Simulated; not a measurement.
## The honeycomb SiC monolayer under a gate

Aim: charge, voltage and capacitance of the honeycomb SiC monolayer in a field-effect set-up.

Method: plane-wave DFT, PBE-D3(BJ), built-in PAW, in the first sound run; inputs show where later runs differ.

### 1. Starting point

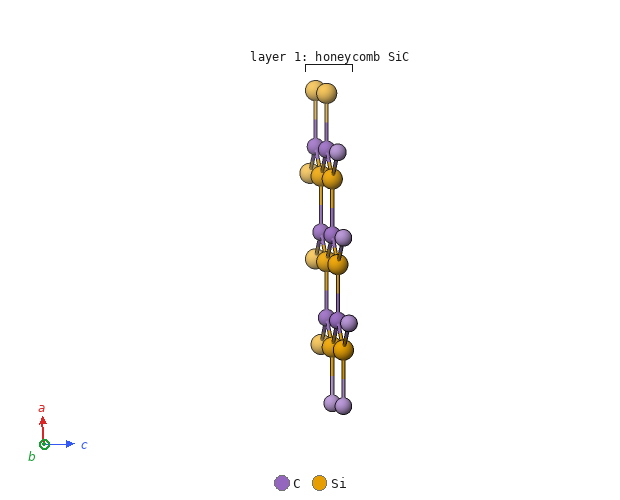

Start, viewed from the side, with the c axis across the page; carbon purple, silicon orange. 3×2×1 cells are drawn. Some periodic images of atoms are drawn too.

The cell holds 2 atoms: 1 C and 1 Si. Its edges and angles: a = 3.100 Å, b = 3.100 Å, c = 31.000 Å, α = 90.0°, β = 90.0°, γ = 120.0°. Vacuum lies along c.

### 2. Relaxing the slab

The starting cell is a guess, so the in-plane lattice and the atoms are relaxed first, with the slab cut off from its images along the normal.

Contents of input.yaml:

```yaml
crystal:
  lattice:
    - [3.1, 0.0, 0.0]
    - [-1.55, 2.6846787517, 0.0]
    - [0.0, 0.0, 31.0]
  atoms:
    - { symbol: C, position: [0.6666666667, 0.3333333333, 0.5] }
    - { symbol: Si, position: [0.3333333333, 0.6666666667, 0.5] }
  periodic: [true, true, false]
kpoints:
  mp_grid: { grid: [12, 12, 1] }
hamiltonian:
  xc: pbe
  dispersion: d3bj
scf:
  occupations: { method: fermi_dirac, width: 0.05 }
  convergence: { dr2_threshold: 1.0e-09 }
relax:
  f_tol: 0.004
  max_steps: 90
  cell: {}
output:
  write_potential: true
  write_density: true
  volumetric_format: npy
```

Started as:

```bash
$ dft run input.yaml --threads 4 --pin off --max-ram 8192MiB --backend cpu --events-out ev --progress --plain --runs-dir out
```

Numbers of over 12 decimals in the logs are rounded to 6 here.

Log:

```text
Warning: relax.cell: scf.convergence.dr2_threshold = 1e-9 eV is looser than the 2e-10 eV advised for a relaxation that steers and ends on the stress (1e-10 eV for each atom of the cell: 2). What an SCF threshold leaves in a stress goes as its square root, and in the free energy as the threshold itself, and one threshold admits the most on a small cell: [figures from the program's tests cut] Set scf.convergence.dr2_threshold to 2e-10 eV or tighter. The threshold is an SCF's pass mark: one that does not reach it within its budget of iterations ends unconverged, or closes short of it on a stop that the run arms, and scf.convergence.dr2_threshold's page says what that costs each kind of run
Engine: dft, x86_64-unknown-linux-gnu
Pseudopotentials: kind: paw
Pseudopotential: C, paw, valence charge 4, recommended cutoff 420 eV (normal), C.paw
Pseudopotential: Si, paw, valence charge 4, recommended cutoff 420 eV (normal), Si.paw
Functional definition: PBE
  parameter kappa = 0.804
  parameter beta = 0.066725
  exchange = pbe_x(kappa = kappa, mu = beta*pi^2/3)
  correlation = pbe_c(beta = beta)
Crystal: 2 atoms, lattice volume = 257.998 Å³
Basis set: ecut = 420 eV, 4999 PW (Γ), exchange–correlation on 48×48×432 points (8 copies of the dense FFT grid, shifted against one another)
Bands: 8, of which v1, the nominal top of the filled ones, is band 4 counted from 1 (3 counted from 0)
Symmetry: 12 space group operations
Space group: P-6m2 (ITA 187), of the structure as read, at distance tolerance 6.4e-5 Å
k-points: 19 of 144 (time reversal used)
Non-local potential: C, projectors of the file, l = 0: 2, l = 1: 2, l = 2: 1
Non-local potential: Si, projectors of the file, l = 0: 2, l = 1: 2, l = 2: 2
PAW form: soft (Blöchl's): semilocal exchange-correlation on the pseudo side does not see the compensation charge
PAW one-centre angular grid: C, 110 points (default); XC on 64 Gauss nodes
PAW one-centre angular grid: Si, 110 points (default); XC on 64 Gauss nodes
Initial density: superposition of atomic densities (neutral atoms: chi_scale 0, normalization atom), corrected by the library's trained network
Initial wavefunctions: pseudopotential atomic-orbital guess
Functional: x = pbe(κ = 0.804, μ = 0.219515), c = pbe(β = 0.066725)
SCF iter   1: F=—  HF=-886.394463 eV  |F-HF|=—  |Δ(HF+E_count)|=         —  Δρ=9.68e-4  dr2=2.40e-3  ethr=1.77e-3  ⟨swp⟩=9.9  Hψ=1910  notcnv=0
preconditioner: auto → none  [insulator: Δε(μ)=2.531 eV  Ē_g=11.337 eV  σ=0.050 eV  W_gap=1.00  n_scr=14 (ndim 8)  ℏωp=6.5 eV  f_vac=0.833  D(μ)=0.00/eV (n_scr^D=0)  ε∞_Penn≈1.3]
SCF iter   2: F=—  HF=-886.395309 eV  |F-HF|=—  |Δ(HF+E_count)|=   8.46e-4  Δρ=4.47e-4  dr2=5.79e-4  ethr=3.00e-5  ⟨swp⟩=3.2  Hψ=499  notcnv=0
SCF iter   3: F=—  HF=-886.395813 eV  |F-HF|=—  |Δ(HF+E_count)|=   5.04e-4  Δρ=3.23e-4  dr2=3.10e-4  ethr=7.24e-6  ⟨swp⟩=2.4  Hψ=305  notcnv=0
SCF iter   4: F=—  HF=-886.395789 eV  |F-HF|=—  |Δ(HF+E_count)|=   2.35e-5  Δρ=6.50e-5  dr2=7.90e-6  ethr=3.87e-6  ⟨swp⟩=3.4  Hψ=332  notcnv=0
SCF iter   5: F=—  HF=-886.395835 eV  |F-HF|=—  |Δ(HF+E_count)|=   4.60e-5  Δρ=1.63e-5  dr2=5.45e-7  ethr=9.87e-8  ⟨swp⟩=2.5  Hψ=287  notcnv=0
SCF iter   6: F=—  HF=-886.395859 eV  |F-HF|=—  |Δ(HF+E_count)|=   2.34e-5  Δρ=2.22e-6  dr2=1.37e-8  ethr=6.81e-9  ⟨swp⟩=3.1  Hψ=285  notcnv=0
SCF iter   7: F=—  HF=-886.395859 eV  |F-HF|=—  |Δ(HF+E_count)|=   1.49e-8  Δρ=5.40e-7  dr2=1.09e-9  ethr=1.71e-10  ⟨swp⟩=2.9  Hψ=265  notcnv=0
SCF iter   8: F=-886.395859 eV  HF=-886.395859 eV  |F-HF|=1.93e-11  |Δ(HF+E_count)|=   1.00e-9  Δρ=9.13e-8  dr2=3.32e-11  ethr=1.25e-11  ⟨swp⟩=10.2  Hψ=908  notcnv=0
SCF 1 converged in 8 iterations: F = -886.395859 eV  dr2 = 3.32e-11
  greatest PAW one-centre occupation: 0.651 electrons in one spin orbital (limit 2), on the C atom at site 0 (counted from 0), in its partial waves of l = 0
relax step   1: F+E_penalty+E_count = -886.39585887 eV  Δ(F+E_penalty+E_count) = +0.000e0 eV  max|allowed force component| = 3.978e-16 eV/Å  Δτ_max = 0.0000 Å  P = -0.641 N/m  Ω = 257.998 Å³  fix = [c, alpha, beta]  reactions: c -0.000 N/m  (8 SCF iters, accepted)
Crystal: 2 atoms, lattice volume = 257.340 Å³
Basis set: ecut = 420 eV, 4975 PW (Γ), exchange–correlation on 48×48×432 points (8 copies of the dense FFT grid, shifted against one another)
Initial density: handed on by an earlier stage of this run
Initial wavefunctions: those handed on with the density
iter 1 solved again at ethr=4.09e-6 eV; its pass at ethr=3.10e-3 eV (dr2=3.27e-4 eV) is discarded
SCF iter   1: F=—  HF=-886.396655 eV  |F-HF|=—  |Δ(HF+E_count)|=         —  Δρ=2.92e-4  dr2=3.27e-4  ethr=4.09e-6  ⟨swp⟩=1.6  Hψ=1226  notcnv=0
preconditioner: auto → none  [insulator: Δε(μ)=2.557 eV  Ē_g=11.353 eV  σ=0.050 eV  W_gap=1.00  n_scr=14 (ndim 8)  ℏωp=6.5 eV  f_vac=0.832  D(μ)=0.00/eV (n_scr^D=0)  ε∞_Penn≈1.3]
SCF iter   2: F=—  HF=-886.396570 eV  |F-HF|=—  |Δ(HF+E_count)|=   8.56e-5  Δρ=1.32e-4  dr2=4.56e-5  ethr=4.09e-6  ⟨swp⟩=2.1  Hψ=242  notcnv=0
SCF iter   3: F=—  HF=-886.396589 eV  |F-HF|=—  |Δ(HF+E_count)|=   1.93e-5  Δρ=2.95e-5  dr2=1.62e-6  ethr=5.70e-7  ⟨swp⟩=2.8  Hψ=261  notcnv=0
SCF iter   4: F=—  HF=-886.396587 eV  |F-HF|=—  |Δ(HF+E_count)|=   2.49e-6  Δρ=5.95e-6  dr2=4.36e-8  ethr=2.02e-8  ⟨swp⟩=2.8  Hψ=262  notcnv=0
SCF iter   5: F=—  HF=-886.396605 eV  |F-HF|=—  |Δ(HF+E_count)|=   1.86e-5  Δρ=1.29e-6  dr2=5.57e-9  ethr=5.46e-10  ⟨swp⟩=3.1  Hψ=280  notcnv=0
SCF iter   6: F=-886.396605 eV  HF=-886.396605 eV  |F-HF|=5.05e-11  |Δ(HF+E_count)|=   1.18e-9  Δρ=1.85e-7  dr2=9.31e-11  ethr=1.25e-11  ⟨swp⟩=10.9  Hψ=941  notcnv=0
SCF 2 converged in 6 iterations: F = -886.396605 eV  dr2 = 9.31e-11
  greatest PAW one-centre occupation: 0.652 electrons in one spin orbital (limit 2), on the C atom at site 0 (counted from 0), in its partial waves of l = 0
relax step   2: F+E_penalty+E_count = -886.39660522 eV  Δ(F+E_penalty+E_count) = -7.464e-4 eV  max|allowed force component| = 1.388e-16 eV/Å  Δτ_max = 0.0000 Å  P = -0.352 N/m  Ω = 257.340 Å³  energy of the carried Pulay correction = +8.855e-5 eV  fix = [c, alpha, beta]  reactions: c -0.000 N/m  (6 SCF iters, accepted)
Crystal: 2 atoms, lattice volume = 256.542 Å³
iter 1 solved again at ethr=6.06e-6 eV; its pass at ethr=3.10e-3 eV (dr2=4.85e-4 eV) is discarded
SCF iter   1: F=—  HF=-886.397096 eV  |F-HF|=—  |Δ(HF+E_count)|=         —  Δρ=3.56e-4  dr2=4.84e-4  ethr=6.06e-6  ⟨swp⟩=1.6  Hψ=1231  notcnv=0
preconditioner: auto → none  [insulator: Δε(μ)=2.569 eV  Ē_g=11.374 eV  σ=0.050 eV  W_gap=1.00  n_scr=14 (ndim 8)  ℏωp=6.6 eV  f_vac=0.832  D(μ)=0.00/eV (n_scr^D=0)  ε∞_Penn≈1.3]
SCF iter   2: F=—  HF=-886.396963 eV  |F-HF|=—  |Δ(HF+E_count)|=   1.33e-4  Δρ=1.61e-4  dr2=6.66e-5  ethr=6.05e-6  ⟨swp⟩=2.1  Hψ=253  notcnv=0
SCF iter   3: F=—  HF=-886.396975 eV  |F-HF|=—  |Δ(HF+E_count)|=   1.24e-5  Δρ=3.61e-5  dr2=2.44e-6  ethr=8.33e-7  ⟨swp⟩=2.8  Hψ=268  notcnv=0
SCF iter   4: F=—  HF=-886.396974 eV  |F-HF|=—  |Δ(HF+E_count)|=   1.28e-6  Δρ=7.60e-6  dr2=7.34e-8  ethr=3.05e-8  ⟨swp⟩=2.7  Hψ=253  notcnv=0
SCF iter   5: F=—  HF=-886.396993 eV  |F-HF|=—  |Δ(HF+E_count)|=   1.91e-5  Δρ=1.61e-6  dr2=8.58e-9  ethr=9.18e-10  ⟨swp⟩=3.0  Hψ=273  notcnv=0
SCF iter   6: F=-886.396993 eV  HF=-886.396993 eV  |F-HF|=9.74e-11  |Δ(HF+E_count)|=   1.76e-9  Δρ=2.54e-7  dr2=1.79e-10  ethr=1.25e-11  ⟨swp⟩=9.4  Hψ=1115  notcnv=0
SCF 3 converged in 6 iterations: F = -886.396993 eV  dr2 = 1.79e-10
relax step   3: F+E_penalty+E_count = -886.39699269 eV  Δ(F+E_penalty+E_count) = -3.875e-4 eV  max|allowed force component| = 1.665e-16 eV/Å  Δτ_max = 0.0000 Å  P = +0.005 N/m  Ω = 256.542 Å³  energy of the carried Pulay correction = +1.963e-4 eV  fix = [c, alpha, beta]  reactions: c +0.000 N/m  (6 SCF iters, accepted)
Initial wavefunctions: pseudopotential atomic-orbital guess (no wavefunctions were taken with the density)
iter 1 solved again at ethr=1.72e-6 eV; its pass at ethr=3.10e-3 eV (dr2=1.38e-4 eV) is discarded
SCF iter   1: F=—  HF=-886.396753 eV  |F-HF|=—  |Δ(HF+E_count)|=         —  Δρ=7.44e-6  dr2=2.84e-8  ethr=1.72e-6  ⟨swp⟩=4.6  Hψ=2515  notcnv=0
eigensolver tolerance schedule: the retry pair's looser diagonalisation over-reported the residual by 4844.10 of it (diagonalisation noise at an unbounded share of the residual, at the tolerance the schedule requests for it); recorded, not acted on — ethr = c·dr2/N_el stays at c = 1.0e-1
preconditioner: auto → none  [insulator: Δε(μ)=2.555 eV  Ē_g=11.355 eV  σ=0.050 eV  W_gap=1.00  n_scr=14 (ndim 8)  ℏωp=6.6 eV  f_vac=0.832  D(μ)=0.00/eV (n_scr^D=0)  ε∞_Penn≈1.3]
SCF iter   2: F=—  HF=-886.396803 eV  |F-HF|=—  |Δ(HF+E_count)|=   5.04e-5  Δρ=4.05e-6  dr2=1.45e-8  ethr=3.55e-10  ⟨swp⟩=4.8  Hψ=395  notcnv=0
SCF iter   3: F=—  HF=-886.396803 eV  |F-HF|=—  |Δ(HF+E_count)|=   7.18e-9  Δρ=2.40e-6  dr2=1.84e-9  ethr=1.82e-10  ⟨swp⟩=2.7  Hψ=239  notcnv=0
SCF iter   4: F=-886.396803 eV  HF=-886.396803 eV  |F-HF|=7.96e-11  |Δ(HF+E_count)|=   6.87e-9  Δρ=4.01e-7  dr2=1.48e-10  ethr=1.25e-11  ⟨swp⟩=15.4  Hψ=1372  notcnv=0
SCF 4 converged in 4 iterations: F = -886.396803 eV  dr2 = 1.48e-10
relax step   4: F+E_penalty+E_count = -886.39680343 eV  Δ(F+E_penalty+E_count) = +1.893e-4 eV  max|allowed force component| = 1.665e-16 eV/Å  Δτ_max = 0.0000 Å  P = +0.000 N/m  Ω = 256.542 Å³  fix = [c, alpha, beta]  reactions: c +0.000 N/m  stress off target by 3.50e-4 N/m on what of the cell is left free  SCF on the basis re-selected at this cell (its energy is not comparable with the rows above)  (4 SCF iters)
basis re-selected at this cell: Δ(F+E_penalty+E_count) = +1.893e-4 eV, ΔP = -0.005 N/m vs the last step (what re-selecting the basis moved, of the pressure what is left beyond the Pulay correction that the steps carried, after the strain that the cell walked since its last selection, with what the two solves' SCF thresholds leave and, on support functions, any second-order correction that the steps lacked; it is no m [...]
WARN: The input density's exchange-correlation potential varies sharply where the density is thin. Do not read a vacuum level from v_tot or v_xc, or from such a field of the output density. On a cell that repeats whose density bears no net charge and no dipole along the vacuum's axis use v_es (v_loc + v_h of the components); under efield.dipole_correction with no amplitude use v_es + v_field, which holds any external [...]
SCF converged after 4 iterations
Free energy (F): -886.396803 eV
Harris-Foulkes:  -886.396803 eV  (|F-HF|=7.96e-11)
Internal energy: -886.396803 eV  (E = F + TS)
E sigma→0 (E₀):  -886.396803 eV
Fermi energy:    -3.776952 eV
--- Per-component energies (eV) ---
  E_band       = -85.114726
  E_kinetic    = 131.660878
  E_local      = -5120.934375  (includes V_loc(G=0)·N_el)
  E_nonlocal   = 52.755181
  E_hartree    = 2483.524139
  E_xc         = -103.488037
  E_vxc        = -106.498720  (∫ρ·V_xc dr)
  E_paw        = -612.054510  (= ΣΔE_a)
  E_vpaw       = -9.146202  (= ΣTr[D̂ρ^β])
  E_aug_tail   = 0.000015  (compensation charges beyond the density's cutoff)
  E_ewald      = 2282.383921
  E_disp       = -0.244015  (pairwise vdW)
  E_smearing   = -0.000000  (= −TS)
  E_closure    = 0.000000  (closes the sum)
  Σ components = -886.396803   (vs F -886.396803, Δ=0.00e0)
--- Forces (eV/Å), atoms counted from 1 ---
  atom   1  C      0.00000000     0.00000000    -0.00000000
  atom   2  Si     0.00000000    -0.00000000    -0.00000000
  max |Σ_I F_I| component: 1.11e-16 eV/Å
--- 2D stress c σ (N/m, compression-positive) ---
        0.000350      -0.000000      -0.000000
       -0.000000       0.000350      -0.000000
       -0.000000      -0.000000       0.000000
  P = ½ c Tr σ = 0.0003 N/m
--- Band table (eV; the first three rows and the last of 19) ---
  k-point 0: bands = ["-18.7339", "-8.8029", "-6.3540", "-6.3540", "-1.9576 (-1.9576°)", "-0.3295 (-0.3308°)", "0.1223", "0.3485"]
  k-point 1: bands = ["-18.6193", "-8.6829", "-6.8551", "-6.4900", "-1.7686 (-1.7686°)", "-0.1975 (-0.1985°)", "0.2750", "0.4890"]
  k-point 2: bands = ["-18.2794", "-8.3266", "-8.0579", "-6.8269", "-1.3290 (-1.3290°)", "0.1738 (0.1732°)", "0.6707", "0.8996"]
  k-point 18: bands = ["-15.1782", "-12.2930", "-10.6938", "-5.0282", "-2.4527", "1.8920", "2.2246", "3.8016"]
  ° read free of the cell's end (the report's vacuum.weakly_bound_levels)
--- Relaxed structure (3 steps of the walk, 3 accepted, 1 SCFs on fresh bases) ---
  F+E_penalty+E_count = -886.39680343 eV   max|allowed force component| = 1.665e-16 eV/Å   (the final SCF, on the basis selected at the relaxed cell)
  cell:  # Å, volume = 256.5417 Å³
    - [3.091240, 0, 0]
    - [-1.545620, 2.677093, 0]
    - [0, 0, 31.0]
  atoms:
    - { symbol: C, position: [0.666667, 0.333333, 0.5] }
    - { symbol: Si, position: [0.333333, 0.666667, 0.5] }
```

Wall time 4.7 s (4 threads of Intel Xeon Platinum 8488C (Sapphire Rapids), shared host); peak memory 0.53 GiB; 14 s of CPU time.

The steps of the relaxation:

```csv
step,energy less that of the first step (eV),largest force component (eV/Å),volume (Å³)
1,0.0000,0.0000,258.00
2,-0.0007,0.0000,257.34
3,-0.0011,0.0000,256.54
4*,-0.0009,0.0000,256.54
```

Relaxation steps marked * repeat the geometry before them on a plane-wave basis chosen anew for their cell, so energy and pressure can jump there.

Forces are held to the 12 operations that the run works with; a distortion that breaks them can't arise in this run.

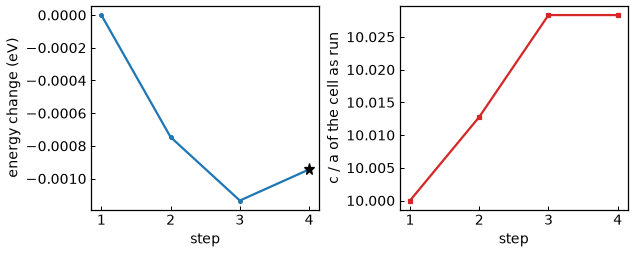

Energy and cell shape along the relaxation. Stars mark steps on a basis chosen anew.

```csv
cell as run,before,after,change
a (Å),3.100,3.091,-0.3 %
b (Å),3.100,3.091,-0.3 %
```

The relaxed structure:

```
C Si
1.0
     3.09124    0.00000    0.00000
    -1.54562    2.67709    0.00000
     0.00000    0.00000   31.00000
C Si
1 1
Cartesian
  1.5456 0.8924 15.5000
  0.0000 1.7847 15.5000
```

This step gave:

```
gap on the k-mesh : 2.555 eV
```

The lattice constant a goes from 3.100 to 3.091 Å.

(Continued in part 2 of 4.)

[Logs are printed without paths, hosts, clocks, repeated set-up lines and the standing remarks that a program may print on its own settings, such as how far it seeks lower states.]

[Hosts, paths, dates, database ids (printed as entryN), source tags and the programs' standing remarks are cut or masked in the printed files.]

[Maps of the electrostatic potential energy from the program leave out the sawtooth potential of an applied field or a dipole correction, so their vacuum need not be flat; planar profiles and work functions include it.]
